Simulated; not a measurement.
The calculation's input:

```
crystal:
  periodic: [false, false, false]
  atoms:
    - { symbol: Si, position_ang: [0.57944, 0.9786, 0.49144] }
    - { symbol: C, position_ang: [-0.15262, -0.34587, -0.59708] }
    - { symbol: Si, position_ang: [-1.53722, -1.40986, -1.39157] }
    - { symbol: C, position_ang: [0.32844, -1.26702, -1.45372] }
    - { symbol: H, position_ang: [2.04035, 0.83798, 0.44285] }
    - { symbol: H, position_ang: [0.17612, 2.28119, -0.05432] }
    - { symbol: H, position_ang: [0.1268, 0.87673, 1.88487] }
    - { symbol: H, position_ang: [1.32397, -1.52769, -1.77892] }
basis:
  gaussian: { orbitals: cc-pVDZ }
hamiltonian:
  xc: revpbe
relax:
  f_tol: 0.015
  max_steps: 40
output:
  orbitals: {}
```

Launched as:

```sh
dft run input.yaml --threads 1 --pin off --max-ram 2048MiB --backend cpu --events-out ev --progress --plain --runs-dir out
```

The fields are those of the relaxed geometry.

These are results of RKS revPBE/cc-pVDZ, not measurements.

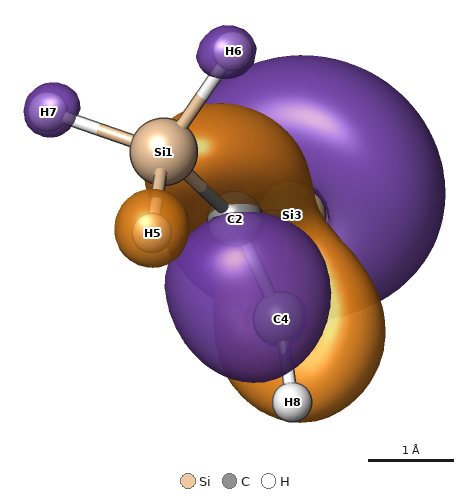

C$_{2}$H$_{4}$Si$_{2}$ (SMILES [SiH3]C1=[Si]=C1). The HOMO−1 at ±0.08 Å⁻³ᐟ² (orange and purple are the two phases), seen at an oblique angle.

> Describe this orbital and give its energy.

Its weight (Hirshfeld) is mainly on Si3 (about 60 %), C4 (about 20 %) and C2 (about 15 %). Its energy is −6.05 eV.

Time and hardware: the revPBE/cc-pVDZ relaxation behind this (8 atoms in its input) took 29 s of wall time on one thread of Arm Neoverse V1, with a peak memory of 0.12 GiB. The host was shared with other jobs. The program was a development build.
